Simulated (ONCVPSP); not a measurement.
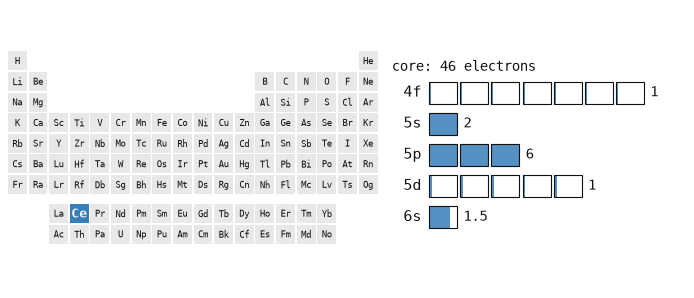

Figure 1. Left, the place of cerium in the periodic table; right, the valence shells of the reference configuration: a box for each of the 2l + 1 orbitals, shaded by the share of the shell that is filled, with the electron count at the right.

Run report: Ce, pseudopotential generation (part 1 of 2)

Cerium (Ce, Z = 58), core [Kr] 4d10, reference valence 4f1 5s2 5p6 5d1 6s1.5 (an ion of charge +0.5), valence charge 12. Computed at this level: ONCV potential, PBE, fully relativistic, made with ONCVPSP 4.0.1.

**Input file**
```
# ATOM AND REFERENCE CONFIGURATION
# atsym  z   nc   nv     iexc    psfile
  Ce 58.00    9    5        4      upf
#
#   n    l    f
    1    0    2.00
    2    0    2.00
    2    1    6.00
    3    0    2.00
    3    1    6.00
    3    2   10.00
    4    0    2.00
    4    1    6.00
    4    2   10.00
    4    3    1.00
    5    0    2.00
    5    1    6.00
    5    2    1.00
    6    0    1.50
#
# PSEUDOPOTENTIAL AND OPTIMIZATION
# lmax
    3
#
#   l,   rc,      ep,       ncon, nbas, qcut
    0    2.10    0.00    4    7    4.60
    1    2.80    0.00    4    8    5.60
    2    2.40    0.00    4    7    3.70
    3    1.60    0.00    4    8    9.60
#
# LOCAL POTENTIAL
# lloc, lpopt,  rc(5),   dvloc0
    4    5    1.10    3.00
#
# VANDERBILT-KLEINMAN-BYLANDER PROJECTORs
# l, nproj, debl
    0    2    2.30
    1    2    2.60
    2    2    4.00
    3    2    0.50
#
# MODEL CORE CHARGE
# icmod, fcfact, rcfact
    0    0.00    0.00
#
# LOG DERIVATIVE ANALYSIS
# epsh1, epsh2, depsh
   -3.00    5.00    0.02
#
# OUTPUT GRID
# rlmax, drl
    6.00    0.01
#
# TEST CONFIGURATIONS
# ncnf
    4
# nvcnf
#   n    l    f
    5
    4    3    1.00
    5    0    2.00
    5    1    6.00
    5    2    1.00
    6    0    2.00
#
    5
    4    3    1.00
    5    0    2.00
    5    1    6.00
    5    2    1.00
    6    0    1.00
#
    5
    4    3    1.00
    5    0    2.00
    5    1    6.00
    5    2    1.00
    6    0    0.00
#
    5
    4    3    2.00
    5    0    2.00
    5    1    6.00
    5    2    0.00
    6    0    2.00
#
```

Hardware: 1 CPU thread, shared host.

Launched with:
```bash
oncvpspr.x < Ce.dat > Ce.out
```

**The program's output (extracts)**
```
ONCVPSP  (Optimized Norm-Conservinng Vanderbilt PSeudopotential)
relativistic version 4.0.1

#   n    l    f        energy (Ha)
    1    0    2.00    -1.4787503D+03
    2    0    2.00    -2.3675550D+02
    2    1    6.00    -2.0711204D+02    -2.2352444D+02
    3    0    2.00    -5.1063447D+01
    3    1    6.00    -4.2238204D+01    -4.5463567D+01
    3    2   10.00    -3.1760897D+01    -3.2453444D+01
    4    0    2.00    -1.0415604D+01
    4    1    6.00    -7.6434003D+00    -8.3360656D+00
    4    2   10.00    -4.1094256D+00    -4.2307843D+00
    4    3    1.00    -2.9580330D-01    -3.0801369D-01
    5    0    2.00    -1.5932545D+00
    5    1    6.00    -9.2590241D-01    -1.0268427D+00
    5    2    1.00    -2.0629199D-01    -2.1421111D-01
    6    0    1.50    -2.2225405D-01

Reference configufation results
  iterations    27
  all-electron total energy (Ha)   -8.86509358D+03

Begin loop to  construct optimized pseudo wave functions
and semi-local pseudopoentials for all angular momenta

Calculating optimized projector #   1

 for l=   0

    Fraction of norm inside rc  0.878906
    Optimizing pswf for qcut=   4.59 a_B^-1,  ecut=  10.54 Ha
    Residual kinetic energy error=  3.92D-04 Ha

    Energy error per electron        Cutoff
         Ha          eV             Ha
         0.01000     0.27211        7.23
         0.00100     0.02721        9.55
         0.00010     0.00272       22.64
         0.00001     0.00027       30.08

Calculating optimized projector #   2

 for l=   0

    Fraction of norm inside rc  0.052555
    Optimizing pswf for qcut=   4.59 a_B^-1,  ecut=  10.54 Ha
    Residual kinetic energy error=  1.96D-04 Ha

    Energy error per electron        Cutoff
         Ha          eV             Ha
         0.01000     0.27211        5.75
         0.00100     0.02721        8.79
         0.00010     0.00272       12.11
         0.00001     0.00027       28.55

   Wellstate for l =  1  n =  8 kap= -2
     eigenvalue =   1.6741
     asymptotic potential =   2.1741
     half-point radius =  5.4533

Calculating optimized projector #   1

 for l=   1

    Fraction of norm inside rc  0.935194
    Optimizing pswf for qcut=   5.59 a_B^-1,  ecut=  15.64 Ha
    Residual kinetic energy error=  1.18D-08 Ha

    Energy error per electron        Cutoff
         Ha          eV             Ha
         0.01000     0.27211        3.76
         0.00100     0.02721        5.15
         0.00010     0.00272        8.68
         0.00001     0.00027       11.18

Calculating optimized projector #   2

 for l=   1

    Fraction of norm inside rc  0.167121
    Optimizing pswf for qcut=   5.59 a_B^-1,  ecut=  15.64 Ha
    Residual kinetic energy error=  7.04D-07 Ha

    Energy error per electron        Cutoff
         Ha          eV             Ha
         0.01000     0.27211        4.33
         0.00100     0.02721        8.94
         0.00010     0.00272       12.04
         0.00001     0.00027       13.76

   Wellstate for l =  1  n =  8 kap=  1
     eigenvalue =   1.5732

Calculating optimized projector #   1

 for l=   1

    Fraction of norm inside rc  0.952292
    Optimizing pswf for qcut=   5.59 a_B^-1,  ecut=  15.64 Ha
    Residual kinetic energy error=  8.33D-09 Ha

    Energy error per electron        Cutoff
         Ha          eV             Ha
         0.01000     0.27211        4.36
         0.00100     0.02721        5.65
         0.00010     0.00272        6.91
         0.00001     0.00027        9.76

Calculating optimized projector #   2

 for l=   1

    Fraction of norm inside rc  0.170875
    Optimizing pswf for qcut=   5.59 a_B^-1,  ecut=  15.64 Ha
    Residual kinetic energy error=  6.50D-07 Ha

    Energy error per electron        Cutoff
         Ha          eV             Ha
         0.01000     0.27211        4.70
         0.00100     0.02721        6.26
         0.00010     0.00272       11.71
         0.00001     0.00027       13.64

   Wellstate for l =  2  n =  8 kap= -3
     eigenvalue =   3.7937
     asymptotic potential =   4.2937
     half-point radius =  4.1069

Calculating optimized projector #   1

 for l=   2

    Fraction of norm inside rc  0.415391
    Optimizing pswf for qcut=   3.69 a_B^-1,  ecut=   6.82 Ha
    Residual kinetic energy error=  2.74D-04 Ha

    Energy error per electron        Cutoff
         Ha          eV             Ha
         0.01000     0.27211        4.40
         0.00100     0.02721        6.01
         0.00010     0.00272        7.71
         0.00001     0.00027       18.03

Calculating optimized projector #   2

 for l=   2

    Fraction of norm inside rc  0.158675
    Optimizing pswf for qcut=   3.69 a_B^-1,  ecut=   6.82 Ha
    Residual kinetic energy error=  5.58D-02 Ha

    Energy error per electron        Cutoff
         Ha          eV             Ha
         0.01000     0.27211        7.56
         0.00100     0.02721        9.66
         0.00010     0.00272       17.23
         0.00001     0.00027       28.55

   Wellstate for l =  2  n =  8 kap=  2
     eigenvalue =   3.7858

Calculating optimized projector #   1

 for l=   2

    Fraction of norm inside rc  0.434069
    Optimizing pswf for qcut=   3.69 a_B^-1,  ecut=   6.82 Ha
    Residual kinetic energy error=  3.84D-04 Ha

    Energy error per electron        Cutoff
         Ha          eV             Ha
         0.01000     0.27211        4.57
         0.00100     0.02721        6.23
         0.00010     0.00272        8.02
         0.00001     0.00027       21.71

Calculating optimized projector #   2

 for l=   2

    Fraction of norm inside rc  0.161077
    Optimizing pswf for qcut=   3.69 a_B^-1,  ecut=   6.82 Ha
    Residual kinetic energy error=  6.31D-02 Ha

    Energy error per electron        Cutoff
         Ha          eV             Ha
         0.01000     0.27211        7.66
         0.00100     0.02721        9.67
         0.00010     0.00272       18.31
         0.00001     0.00027       28.47

   Wellstate for l =  3  n =  5 kap= -4
     eigenvalue =   0.2042
     asymptotic potential =   0.7042
     half-point radius =  8.0080

Calculating optimized projector #   1

 for l=   3

    Fraction of norm inside rc  0.827813
    Optimizing pswf for qcut=   9.61 a_B^-1,  ecut=  46.13 Ha
    Residual kinetic energy error=  2.50D-04 Ha

    Energy error per electron        Cutoff
         Ha          eV             Ha
         0.01000     0.27211       37.79
         0.00100     0.02721       42.94
         0.00010     0.00272       71.70
         0.00001     0.00027      115.29

Calculating optimized projector #   2

 for l=   3

    Fraction of norm inside rc  0.027885
    Optimizing pswf for qcut=   9.61 a_B^-1,  ecut=  46.13 Ha
    Residual kinetic energy error=  2.75D-05 Ha

    Energy error per electron        Cutoff
         Ha          eV             Ha
         0.01000     0.27211       29.95
         0.00100     0.02721       37.68
         0.00010     0.00272       43.27
         0.00001     0.00027       55.51

   Wellstate for l =  3  n =  5 kap=  3
     eigenvalue =   0.1920

Calculating optimized projector #   1

 for l=   3

    Fraction of norm inside rc  0.833259
    Optimizing pswf for qcut=   9.61 a_B^-1,  ecut=  46.13 Ha
    Residual kinetic energy error=  2.56D-04 Ha

    Energy error per electron        Cutoff
         Ha          eV             Ha
         0.01000     0.27211       37.85
         0.00100     0.02721       42.99
         0.00010     0.00272       72.42
         0.00001     0.00027      115.86

Calculating optimized projector #   2

 for l=   3

    Fraction of norm inside rc  0.026798
    Optimizing pswf for qcut=   9.61 a_B^-1,  ecut=  46.13 Ha
    Residual kinetic energy error=  2.78D-05 Ha

    Energy error per electron        Cutoff
         Ha          eV             Ha
         0.01000     0.27211       29.92
         0.00100     0.02721       37.68
         0.00010     0.00272       43.28
         0.00001     0.00027       55.65

Construct Vanderbilt / Kleinmman-Bylander projectors

B matrix Hermiticity error, ll=  0  kap= -1
   1   2    1.0214D-04

  Orthonormal projector coefficients  1.1512E+01  1.3147E+00

B matrix Hermiticity error, ll=  1  kap= -2
   1   2    1.7720D-04

  Orthonormal projector coefficients  7.8551E+00  7.9155E-01

B matrix Hermiticity error, ll=  1  kap=  1
   1   2    1.9381D-04

  Orthonormal projector coefficients  7.8224E+00  8.0267E-01

B matrix Hermiticity error, ll=  2  kap= -3
   1   2    1.5949D-04

  Orthonormal projector coefficients  6.1843E+00  7.0105E-01

B matrix Hermiticity error, ll=  2  kap=  2
   1   2    1.6335D-04

  Orthonormal projector coefficients  6.2392E+00  7.1782E-01

B matrix Hermiticity error, ll=  3  kap= -4
   1   2    3.9745D-05

  Orthonormal projector coefficients -8.4424E+00 -3.4832E+00

B matrix Hermiticity error, ll=  3  kap=  3
   1   2    4.0379D-05

  Orthonormal projector coefficients -8.4764E+00 -3.5056E+00

 Orthonormal scalar projector coefficients, l =  1
  7.8397E+00  7.9697E-01  2.7645E-03  7.5857E-06

 Orthonormal spin-orbit projector coefficients, l =  1
 -2.6790E-01  2.5102E-01  3.1540E-02 -2.4709E-04

 Orthonormal scalar projector coefficients, l =  2
  6.2054E+00  7.0769E-01  8.9069E-04  3.0487E-05

 Orthonormal spin-orbit projector coefficients, l =  2
 -7.7807E-02  3.7412E-02  1.3112E-02 -1.3885E-03

 Orthonormal scalar projector coefficients, l =  3
 -8.4570E+00 -3.4928E+00 -1.5829E-05 -3.3421E-07

 Orthonormal spin-orbit projector coefficients, l =  3
  1.2125E-02  7.1539E-03 -3.0951E-03 -6.4672E-05

Pseudoatom total energy  -38.737031

Diagnostic tests using Vanderbilt-Kleinman-Bylander pseudopotentials
  relativistic with J = L +/- 1/2 projectors

   l  kap   rcore       rmatch      e in        delta e    norm test   slope test

   0  -1   2.1074342   2.1714205  -1.5932545  -0.0000003   1.0001159   1.0001185
   0  -1   2.1074342   2.1714205  -0.2222541   0.0000022   1.0000338   1.0000294

   1  -2   2.8083879   2.8936567  -0.9259024  -0.0000002   1.0000507   1.0000517
   1   1   2.8083879   2.8936567  -1.0268427   0.0000001   1.0000597   1.0000565
   1  -2   2.8083879   2.8936567   1.6740976   0.0000072   1.0001843   1.0001843
   1   1   2.8083879   2.8936567   1.6492517   0.0000051   1.0001552   1.0001552

   2  -3   2.4038624   2.4768488  -0.2062920  -0.0000010   1.0000159   1.0000374
   2   2   2.4038624   2.4768488  -0.2142111   0.0000032   1.0000199   0.9999991
   2  -3   2.4038624   2.4768488   3.7937080   0.0000571   1.0001824   1.0001824
   2   2   2.4038624   2.4768488   3.7848859   0.0000554   1.0001808   1.0001808

   3  -4   1.6004677   1.6490614  -0.2958033  -0.0000054   1.0001781   1.0002039
   3   3   1.6004677   1.6490614  -0.3080137   0.0000077   1.0002022   1.0001472
   3  -4   1.6004677   1.6490614   0.2041967  -0.0000008   1.0003014   1.0003014
   3   3   1.6004677   1.6490614   0.2036113  -0.0000006   1.0003037   1.0003037

Diagnostic tests using Vanderbilt-Kleinman-Bylander pseudopotentials
  relativistic with scalar and spin-orbit non-local projectors

   l  kap   rcore       rmatch      e in        delta e    norm test   slope test

   0  -1   2.1074342   2.1714205  -1.5932545  -0.0000003   1.0001159   1.0001185
   0  -1   2.1074342   2.1714205  -0.2222541   0.0000022   1.0000338   1.0000294

   1  -2   2.8083879   2.8936567  -0.9259024  -0.0001740   1.0001361   0.9999817
   1   1   2.8083879   2.8936567  -1.0268427  -0.0001808   1.0000860   0.9999446
   1  -2   2.8083879   2.8936567   1.6740976  -0.0000840   1.0002372   1.0002372
   1   1   2.8083879   2.8936567   1.6492517  -0.0002093   1.0002383   1.0002383

   2  -3   2.4038624   2.4768488  -0.2062920  -0.0000561   0.9999630   0.9989987
   2   2   2.4038624   2.4768488  -0.2142111  -0.0000544   0.9999731   0.9990873
   2  -3   2.4038624   2.4768488   3.7937080   0.0000063   1.0002162   1.0002162
   2   2   2.4038624   2.4768488   3.7848859  -0.0000012   1.0002163   1.0002163

   3  -4   1.6004677   1.6490614  -0.2958033  -0.0000052   1.0001781   1.0002041
   3   3   1.6004677   1.6490614  -0.3080137   0.0000079   1.0002021   1.0001475
   3  -4   1.6004677   1.6490614   0.2041967  -0.0000006   1.0003014   1.0003014
   3   3   1.6004677   1.6490614   0.2036113  -0.0000004   1.0003038   1.0003038

Ghost test for J = L + 1/2

 Testing for bound ghosts
   n   l    E NL Schr. Eq   E Basis Diag.   E Cutoff

       0                       -3.646492     42.70  WARNING - GHOST(-)
   1   0       -1.593255       -1.593242     42.70
   2   0       -0.222252       -0.179899     42.70

   2   1       -0.925903       -0.925892     38.65

   3   2       -0.206293       -0.202705     44.53

   4   3       -0.295809       -0.294543    151.85

 Testing for highly-localized positive-energy ghosts
       l    <radius>/rc     E Basis Diag.   E Cutoff

       1        0.597038        2.295325     38.65  WARNING - GHOST(+)

Ghost test for J = L - 1/2

 Testing for bound ghosts
   n   l    E NL Schr. Eq   E Basis Diag.   E Cutoff

       0                       -3.646492     42.70  WARNING - GHOST(-)
   1   0       -1.593255       -1.593242     42.70
   2   0       -0.222252       -0.179899     42.70

   2   1       -1.026843       -1.026829     38.65

   3   2       -0.214208       -0.211039     44.53

   4   3       -0.308006       -0.306852    151.85

 Testing for highly-localized positive-energy ghosts
       l    <radius>/rc     E Basis Diag.   E Cutoff

       1        0.332530        2.720762     38.65  WARNING - GHOST(+)

Test configuration 0

   n   l kap    f        eae           eps        diff
   1   0  -1  2.0000-1478.75026673
   2   0  -1  2.0000 -236.75549549
   2   1  -2  4.0000 -207.11203577
   2   1   1  2.0000 -223.52444382
   3   0  -1  2.0000  -51.06344731
   3   1  -2  4.0000  -42.23820386
   3   1   1  2.0000  -45.46356744
   3   2  -3  6.0000  -31.76089715
   3   2   2  4.0000  -32.45344417
   4   0  -1  2.0000  -10.41560387
   4   1  -2  4.0000   -7.64340032
   4   1   1  2.0000   -8.33606556
   4   2  -3  6.0000   -4.10942559
   4   2   2  4.0000   -4.23078433
   4   3  -4  0.5714   -0.29580330   -0.29580874   -5.44E-06
   4   3   3  0.4286   -0.30801369   -0.30800603    7.66E-06
   5   0  -1  2.0000   -1.59325453   -1.59325487   -3.39E-07
   5   1  -2  4.0000   -0.92590241   -0.92590261   -1.99E-07
   5   1   1  2.0000   -1.02684275   -1.02684260    1.49E-07
   5   2  -3  0.6000   -0.20629199   -0.20629297   -9.74E-07
   5   2   2  0.4000   -0.21421111   -0.21420795    3.17E-06
   6   0  -1  1.5000   -0.22225405   -0.22225190    2.16E-06

    Total energies and differences
      AE_ref= -8.86509358E+03  AE_tst= -8.86509358E+03  dif=  0.00E+00
      PS_ref= -3.87370308E+01  PS_tst= -3.87370308E+01  dif= -2.13E-14
      PSP excitation error=  2.13E-14

Test configuration 1

   n   l kap    f        eae           eps        diff
   1   0  -1  2.0000-1478.64600023
   2   0  -1  2.0000 -236.65167498
   2   1  -2  4.0000 -207.00819758
   2   1   1  2.0000 -223.42058714
   3   0  -1  2.0000  -50.95968330
   3   1  -2  4.0000  -42.13443950
   3   1   1  2.0000  -45.35979869
   3   2  -3  6.0000  -31.65714371
   3   2   2  4.0000  -32.34969003
   4   0  -1  2.0000  -10.31187825
   4   1  -2  4.0000   -7.53968931
   4   1   1  2.0000   -8.23234803
   4   2  -3  6.0000   -4.00575959
   4   2   2  4.0000   -4.12711415
   4   3  -4  0.5714   -0.19238257   -0.19222414    1.58E-04
   4   3   3  0.4286   -0.20457595   -0.20440199    1.74E-04
   5   0  -1  2.0000   -1.48976404   -1.48967849    8.56E-05
   5   1  -2  4.0000   -0.82255991   -0.82255114    8.77E-06
   5   1   1  2.0000   -0.92342679   -0.92339331    3.35E-05
   5   2  -3  0.6000   -0.10941039   -0.10944518   -3.48E-05
   5   2   2  0.4000   -0.11682732   -0.11685812   -3.08E-05
   6   0  -1  2.0000   -0.13761068   -0.13760284    7.84E-06

    Total energies and differences
      AE_ref= -8.86509358E+03  AE_tst= -8.86518331E+03  dif= -8.97E-02
      PS_ref= -3.87370308E+01  PS_tst= -3.88267588E+01  dif= -8.97E-02
      PSP excitation error= -3.29E-06

Test configuration 2

   n   l kap    f        eae           eps        diff
   1   0  -1  2.0000-1478.86499119
   2   0  -1  2.0000 -236.86966700
   2   1  -2  4.0000 -207.22622922
   2   1   1  2.0000 -223.63866066
   3   0  -1  2.0000  -51.17749701
   3   1  -2  4.0000  -42.35225348
   3   1   1  2.0000  -45.57762534
   3   2  -3  6.0000  -31.87494193
   3   2   2  4.0000  -32.56749083
   4   0  -1  2.0000  -10.52954980
   4   1  -2  4.0000   -7.75732211
   4   1   1  2.0000   -8.44999894
   4   2  -3  6.0000   -4.22328267
   4   2   2  4.0000   -4.34464796
   4   3  -4  0.5714   -0.40919996   -0.40937435   -1.74E-04
   4   3   3  0.4286   -0.42143726   -0.42160096   -1.64E-04
   5   0  -1  2.0000   -1.70663417   -1.70673104   -9.69E-05
   5   1  -2  4.0000   -1.03879359   -1.03880040   -6.80E-06
   5   1   1  2.0000   -1.13992360   -1.13995937   -3.58E-05
   5   2  -3  0.6000   -0.31115134   -0.31110225    4.91E-05
   5   2   2  0.4000   -0.31960834   -0.31955534    5.30E-05
   6   0  -1  1.0000   -0.31193184   -0.31193779   -5.95E-06

    Total energies and differences
      AE_ref= -8.86509358E+03  AE_tst= -8.86496022E+03  dif=  1.33E-01
      PS_ref= -3.87370308E+01  PS_tst= -3.86036734E+01  dif=  1.33E-01
      PSP excitation error= -4.36E-07

Test configuration 3

   n   l kap    f        eae           eps        diff
   1   0  -1  2.0000-1479.12244531
   2   0  -1  2.0000 -237.12570909
   2   1  -2  4.0000 -207.48232521
   2   1   1  2.0000 -223.89481704
   3   0  -1  2.0000  -51.43308907
   3   1  -2  4.0000  -42.60784345
   3   1   1  2.0000  -45.83324461
   3   2  -3  6.0000  -32.13054416
   3   2   2  4.0000  -32.82310074
   4   0  -1  2.0000  -10.78470483
   4   1  -2  4.0000   -8.01239423
   4   1   1  2.0000   -8.70511273
   4   2  -3  6.0000   -4.47815943
   4   2   2  4.0000   -4.59954593
   4   3  -4  0.5714   -0.66238564   -0.66286794   -4.82E-04
   4   3   3  0.4286   -0.67470679   -0.67518245   -4.76E-04
   5   0  -1  2.0000   -1.95928500   -1.95958601   -3.01E-04
   5   1  -2  4.0000   -1.28902383   -1.28901471    9.12E-06
   5   1   1  2.0000   -1.39100069   -1.39109383   -9.31E-05
   5   2  -3  0.6000   -0.54172836   -0.54150413    2.24E-04
   5   2   2  0.4000   -0.55132049   -0.55109414    2.26E-04
   6   0  -1  0.0000   -0.50554209   -0.50554209    0.00E+00

    Total energies and differences
      AE_ref= -8.86509358E+03  AE_tst= -8.86455306E+03  dif=  5.41E-01
      PS_ref= -3.87370308E+01  PS_tst= -3.81965061E+01  dif=  5.41E-01
      PSP excitation error= -1.23E-05

Test configuration 4

psatom_r: WARNING lschvkbb convergence error n,l,kap,iter=   4   3  -4

3
ea(ii),et,emin,emax -4.316047E-02 -3.884442E-02 -3.884442E-02 -3.884442E-02

psatom_r: WARNING lschvkbb convergence error n,l,kap,iter=   4   3  -4

4
ea(ii),et,emin,emax -4.316047E-02 -3.884442E-02 -3.884442E-02 -3.884442E-02

psatom_r: WARNING lschvkbb convergence error n,l,kap,iter=   1   0  -1

4
ea(ii),et,emin,emax -1.375100E+00 -1.512610E+00 -1.512610E+00 -1.512610E+00

psatom_r: WARNING lschvkbb convergence error n,l,kap,iter=   2   1  -2

4
ea(ii),et,emin,emax -7.336559E-01 -6.602903E-01 -6.602903E-01 -6.602903E-01

psatom_r: WARNING lschvkbb convergence error n,l,kap,iter=   2   0  -1

4
ea(ii),et,emin,emax -1.276909E-01 -1.149218E-01 -1.149218E-01 -1.149218E-01
run_config_r: WARNING for fully non-local PS atom,
 WARNING no output for configuration 5
```

(Continued in part 2.) Outcome of the run: generated, with a ghost state.

Run time: the ONCVPSP run behind this needed 6.7 s (wall time) on one thread (processor not recorded).
